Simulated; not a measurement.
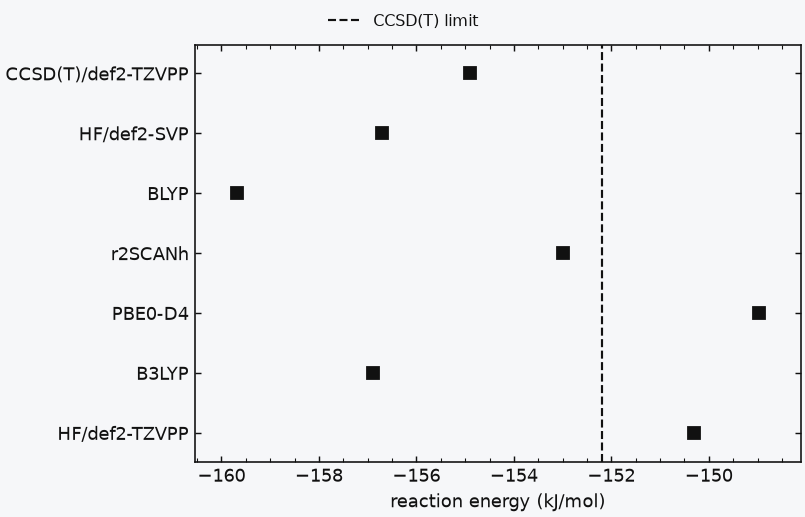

Electronic reaction energy of CH₅BZn (C[BH][ZnH]) + CH₄O (CO) → CH₅BOZn (CO[BH][ZnH]) + CH₄ (C) (SMILES in brackets) at several levels (functionals in def2-TZVPP unless a basis is named), isolated molecules at PBE0-D4 triple-zeta geometries, minima by their frequencies, no zero-point or thermal terms. The line is frozen-core CCSD(T) at the basis limit (MP2 extrapolated from triple and quadruple zeta, plus CCSD(T) less MP2 in a smaller set). Choice of cores on heavy atoms: Zn/Cu 3s3p. No dispersion term is added to BLYP, r2SCANh and B3LYP. The distance of CCSD(T)/def2-TZVPP and HF/def2-SVP to the limit includes basis error.

**What do zero-point energy and temperature add?**

Zero-point change 2.1 kJ/mol; at 298.15 K and 1 bar the CCSD(T) limit plus thermal terms gives an enthalpy of reaction of −149.4 and a free energy of −140.1 kJ/mol (harmonic PBE0-D4 modes, ideal gas).

**Which level comes closest to the line (CCSD(T) limit), and which misses most?**

Closest r2SCANh (−153.0 kJ/mol), against −152.2 kJ/mol; farthest BLYP (−159.7 kJ/mol).

Caveats: no scalar relativity up to krypton; one conformer of each flexible molecule.
